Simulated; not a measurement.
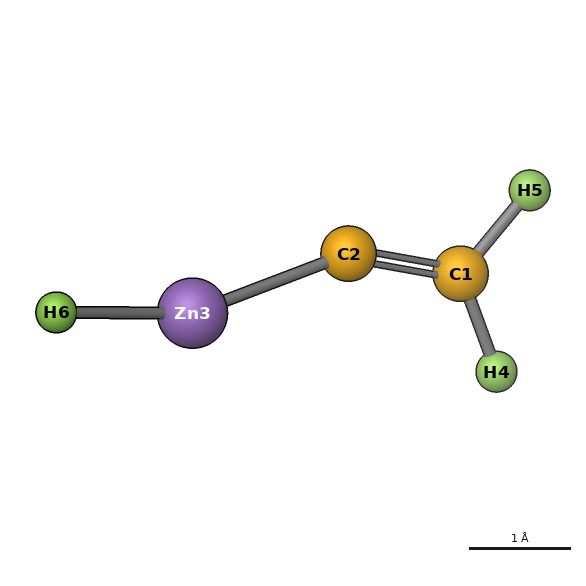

State: charge −1, singlet. The geometry was computed by an optimisation with PBE0-D4/def2-TZVPD. No frequency run is at hand to confirm it as a minimum.

Estimate the angles C2–C1–H4, C2–C1–H5, H4–C1–H5, C1–C2–Zn3, C2–Zn3–H6.

```
    angle  degrees
 C2–C1–H4    125.8
 C2–C1–H5    122.1
 H4–C1–H5    112.1
C1–C2–Zn3    152.4
C2–Zn3–H6    160.9
```

The PBE0-D4/def2-TZVPD relaxation behind this (6 atoms in its input) took 2.2 min (wall time) on 2 threads of Arm Neoverse N1. The host was shared with other jobs. The program was a development build.
